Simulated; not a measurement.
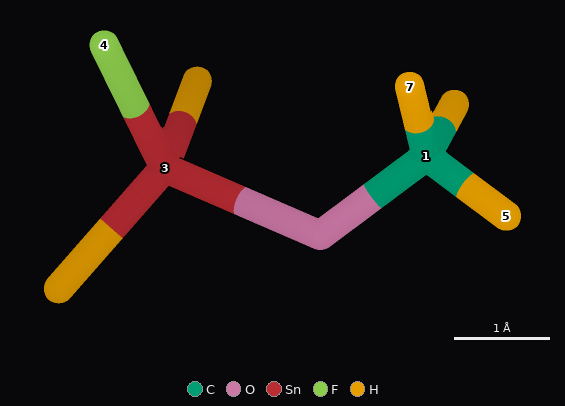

*The input geometry (stick view, seen at a tilt; atoms are numbered from 1 in the order of the input). Sticks mark near contacts.*

# CH5FOSn: geometry relaxation (part 1 of 2)

System: CH5FOSn.
Method: HF/STO-3G, RHF.

The geometry comes from this level: PBE0-D4/def2-TZVP. Figures and captions count atoms from 1; the log counts them from 0 in places.

The input
```yaml
basis:
  gaussian:
    orbitals: STO-3G
crystal:
  periodic: [false, false, false]
  atoms:
    - symbol: C
      position_ang: [0.518500, 1.372900, 0.070100]
    - symbol: O
      position_ang: [0.868000, 0.081800, -0.373800]
    - symbol: Sn
      position_ang: [-0.399500, -1.388400, -0.243800]
    - symbol: F
      position_ang: [-0.697400, -1.629400, 1.640500]
    - symbol: H
      position_ang: [1.313300, 2.060500, -0.231100]
    - symbol: H
      position_ang: [-0.420600, 1.731700, -0.373400]
    - symbol: H
      position_ang: [0.422100, 1.418200, 1.160900]
    - symbol: H
      position_ang: [-1.916000, -0.924300, -0.859900]
    - symbol: H
      position_ang: [0.399900, -2.769100, -0.806400]
hamiltonian:
  xc: hf
output:
  orbitals: {seedname: orbitals}
relax:
  f_tol: 0.002
```

Hardware: 1 thread of Arm Neoverse N1, 112 GiB of memory available, shared host.

Launched with:
```bash
dft run molecule.yaml --threads 1 --pin off --max-ram 3480MiB --events-out events.jsonl --progress --plain --runs-dir runs
```

The program's output
```
The last accepted step is kept in runs//last_step.txt (removed where the run ends without a failure and the disk answers)
Functional definition: HF
  name "HF"
  exchange = exact_x
  correlation = 0
697 factors; integrals over basis functions are off by at most 9.3e-6 eV
mean field evaluation 1: about -168040.8125 eV, gradient 2.5e1 eV
mean field evaluation 2: about -168040.9148 eV, gradient 2.5e1 eV
mean field evaluation 4: about -168043.9638 eV, gradient 1.9e0 eV
mean field evaluation 8: about -168043.9826 eV, gradient 7.6e-5 eV
mean field -168043.98255797 eV, -6175.5024547029 hartree, gradient 1.8e-5 eV, S^2 0.000000; 0 other end points of the search recorded, 0 dependent functions left out
the calculation of the forces begins
reference -168043.98255797 eV, -6175.5024547029 hartree; 39, 39 occupied and 8, 8 virtual orbitals, 697 factors
relax step   1: F+E_penalty+E_count = -168043.98255797 eV  Δ(F+E_penalty+E_count) = +0.000e0 eV  max|allowed force component| = 1.211e0 eV/Å  Δτ_max = 0.0000 Å  (25 SCF iters, accepted)
these checks for a lower state are left out or cut short: starts, cluster_reference, orbital_swaps, neighbouring_geometries, increment
697 factors; integrals over basis functions are off by at most 1.4e-5 eV
mean field evaluation 16: about -168044.0875 eV, gradient 8.6e-4 eV
mean field -168044.08747141 eV, -6175.5063102010 hartree, gradient 1.1e-5 eV, S^2 0.000000; 0 other end points of the search recorded, 0 dependent functions left out
the calculation of the forces begins
reference -168044.08747141 eV, -6175.5063102010 hartree; 39, 39 occupied and 8, 8 virtual orbitals, 697 factors
relax step   2: F+E_penalty+E_count = -168044.08747141 eV  Δ(F+E_penalty+E_count) = -1.049e-1 eV  max|allowed force component| = 8.481e-1 eV/Å  Δτ_max = 0.1986 Å  (26 SCF iters, accepted)
these checks for a lower state are left out or cut short: starts, cluster_reference, orbital_swaps, neighbouring_geometries, increment
697 factors; integrals over basis functions are off by at most 1.1e-5 eV
mean field -168044.14803370 eV, -6175.5085358241 hartree, gradient 1.5e-5 eV, S^2 0.000000; 0 other end points of the search recorded, 0 dependent functions left out
the calculation of the forces begins
reference -168044.14803370 eV, -6175.5085358241 hartree; 39, 39 occupied and 8, 8 virtual orbitals, 697 factors
relax step   3: F+E_penalty+E_count = -168044.14803370 eV  Δ(F+E_penalty+E_count) = -6.056e-2 eV  max|allowed force component| = 6.455e-2 eV/Å  Δτ_max = 0.0750 Å  (24 SCF iters, accepted)
these checks for a lower state are left out or cut short: starts, cluster_reference, orbital_swaps, neighbouring_geometries, increment
697 factors; integrals over basis functions are off by at most 1.1e-5 eV
mean field evaluation 32: about -168044.1498 eV, gradient 1.6e-5 eV
mean field -168044.14984627 eV, -6175.5086024346 hartree, gradient 1.6e-5 eV, S^2 0.000000; 0 other end points of the search recorded, 0 dependent functions left out
the calculation of the forces begins
reference -168044.14984627 eV, -6175.5086024346 hartree; 39, 39 occupied and 8, 8 virtual orbitals, 697 factors
relax step   4: F+E_penalty+E_count = -168044.14984627 eV  Δ(F+E_penalty+E_count) = -1.813e-3 eV  max|allowed force component| = 1.931e-1 eV/Å  Δτ_max = 0.0729 Å  (24 SCF iters, accepted)
these checks for a lower state are left out or cut short: starts, cluster_reference, orbital_swaps, neighbouring_geometries, increment
697 factors; integrals over basis functions are off by at most 1.1e-5 eV
mean field -168044.15169938 eV, -6175.5086705351 hartree, gradient 1.6e-5 eV, S^2 0.000000; 0 other end points of the search recorded, 0 dependent functions left out
the calculation of the forces begins
reference -168044.15169938 eV, -6175.5086705351 hartree; 39, 39 occupied and 8, 8 virtual orbitals, 697 factors
relax step   5: F+E_penalty+E_count = -168044.15169938 eV  Δ(F+E_penalty+E_count) = -1.853e-3 eV  max|allowed force component| = 3.422e-2 eV/Å  Δτ_max = 0.0316 Å  (25 SCF iters, accepted)
these checks for a lower state are left out or cut short: starts, cluster_reference, orbital_swaps, neighbouring_geometries, increment
697 factors; integrals over basis functions are off by at most 1.1e-5 eV
mean field -168044.15199000 eV, -6175.5086812154 hartree, gradient 1.6e-5 eV, S^2 0.000000; 0 other end points of the search recorded, 0 dependent functions left out
the calculation of the forces begins
reference -168044.15199000 eV, -6175.5086812154 hartree; 39, 39 occupied and 8, 8 virtual orbitals, 697 factors
relax step   6: F+E_penalty+E_count = -168044.15199000 eV  Δ(F+E_penalty+E_count) = -2.906e-4 eV  max|allowed force component| = 2.521e-2 eV/Å  Δτ_max = 0.0328 Å  (25 SCF iters, accepted)
these checks for a lower state are left out or cut short: starts, cluster_reference, orbital_swaps, neighbouring_geometries, increment
697 factors; integrals over basis functions are off by at most 1.1e-5 eV
mean field -168044.15206382 eV, -6175.5086839283 hartree, gradient 1.6e-5 eV, S^2 0.000000; 0 other end points of the search recorded, 0 dependent functions left out
the calculation of the forces begins
reference -168044.15206382 eV, -6175.5086839283 hartree; 39, 39 occupied and 8, 8 virtual orbitals, 697 factors
relax step   7: F+E_penalty+E_count = -168044.15206382 eV  Δ(F+E_penalty+E_count) = -7.382e-5 eV  max|allowed force component| = 1.028e-2 eV/Å  Δτ_max = 0.0134 Å  (25 SCF iters, accepted)
these checks for a lower state are left out or cut short: starts, cluster_reference, orbital_swaps, neighbouring_geometries, increment
697 factors; integrals over basis functions are off by at most 1.1e-5 eV
mean field -168044.15208223 eV, -6175.5086846046 hartree, gradient 1.6e-5 eV, S^2 0.000000; 0 other end points of the search recorded, 0 dependent functions left out
the calculation of the forces begins
reference -168044.15208223 eV, -6175.5086846046 hartree; 39, 39 occupied and 8, 8 virtual orbitals, 697 factors
relax step   8: F+E_penalty+E_count = -168044.15208223 eV  Δ(F+E_penalty+E_count) = -1.841e-5 eV  max|allowed force component| = 7.484e-3 eV/Å  Δτ_max = 0.0044 Å  (26 SCF iters, accepted)
these checks for a lower state are left out or cut short: starts, cluster_reference, orbital_swaps, neighbouring_geometries, increment
697 factors; integrals over basis functions are off by at most 1.1e-5 eV
mean field evaluation 64: about -168044.1521 eV, gradient 2.9e-4 eV
mean field -168044.15210914 eV, -6175.5086855934 hartree, gradient 1.6e-5 eV, S^2 0.000000; 0 other end points of the search recorded, 0 dependent functions left out
the calculation of the forces begins
reference -168044.15210914 eV, -6175.5086855934 hartree; 39, 39 occupied and 8, 8 virtual orbitals, 697 factors
relax step   9: F+E_penalty+E_count = -168044.15210914 eV  Δ(F+E_penalty+E_count) = -2.691e-5 eV  max|allowed force component| = 8.859e-3 eV/Å  Δτ_max = 0.0060 Å  (27 SCF iters, accepted)
these checks for a lower state are left out or cut short: starts, cluster_reference, orbital_swaps, neighbouring_geometries, increment
697 factors; integrals over basis functions are off by at most 1.1e-5 eV
mean field -168044.15212352 eV, -6175.5086861219 hartree, gradient 1.6e-5 eV, S^2 0.000000; 0 other end points of the search recorded, 0 dependent functions left out
the calculation of the forces begins
reference -168044.15212352 eV, -6175.5086861219 hartree; 39, 39 occupied and 8, 8 virtual orbitals, 697 factors
relax step  10: F+E_penalty+E_count = -168044.15212352 eV  Δ(F+E_penalty+E_count) = -1.438e-5 eV  max|allowed force component| = 4.143e-3 eV/Å  Δτ_max = 0.0082 Å  (26 SCF iters, accepted)
these checks for a lower state are left out or cut short: starts, cluster_reference, orbital_swaps, neighbouring_geometries, increment
697 factors; integrals over basis functions are off by at most 1.2e-5 eV
mean field -168044.15212520 eV, -6175.5086861836 hartree, gradient 1.6e-5 eV, S^2 0.000000; 0 other end points of the search recorded, 0 dependent functions left out
the calculation of the forces begins
reference -168044.15212520 eV, -6175.5086861836 hartree; 39, 39 occupied and 8, 8 virtual orbitals, 697 factors
relax step  11: F+E_penalty+E_count = -168044.15212520 eV  Δ(F+E_penalty+E_count) = -1.679e-6 eV  max|allowed force component| = 1.301e-3 eV/Å  Δτ_max = 0.0036 Å  (27 SCF iters, accepted)
697 factors; integrals over basis functions are off by at most 1.2e-5 eV
mean field evaluation 96: about -168044.1521 eV, gradient 7.4e-5 eV
```

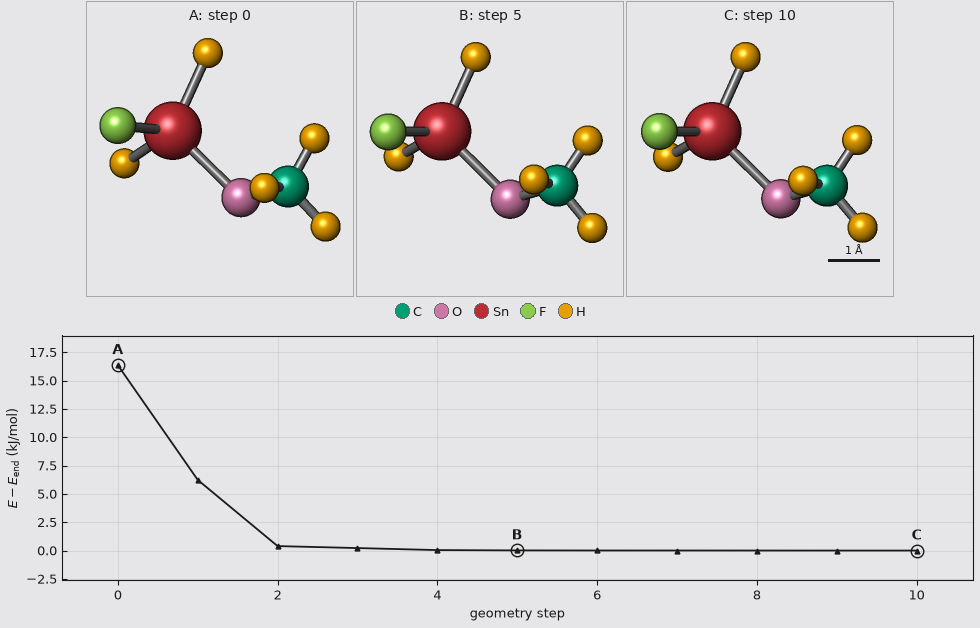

*Frames of the relaxation (ball-and-stick view, seen at a tilt) above the curves, on which the letters mark them (the first geometry is step 0 here and step 1 in the log).*

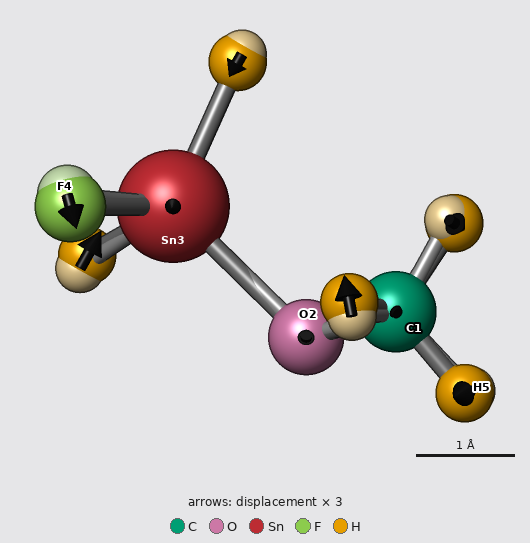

*Start (faint) and end (solid) with the displacements as black arrows, magnified 3 times (ball-and-stick view, seen at a tilt). The two geometries are laid on each other by the best rigid fit.*

Over 10 geometry steps the energy falls by 16.4 kJ/mol. The largest force component goes from 1.2 to 0.0013 eV/Å. The largest moves after the best rigid fit, 0.15 Å, are those of H7 and H9. By element the largest moves are H 0.15 Å, F 0.13 Å, O 0.05 Å, Sn 0.05 Å, C 0.03 Å. Among the contacts that change: Sn3–H8 1.701 → 1.630 Å, Sn3–H9 1.692 → 1.628 Å, Sn3–F4 1.923 → 1.889 Å, C1–O2 1.409 → 1.422 Å. Among the angles that change: H8–Sn3–H9 121.6° → 114.5°, F4–Sn3–H8 104.5° → 108.7°, C1–O2–Sn3 120.6° → 116.7°. (Atoms are counted from 1 in the order of the input.)

Timing: the run behind this (9 atoms in its input) took 39 s of wall time on one thread of Arm Neoverse N1. The machine was shared with other jobs. The program was a development build.
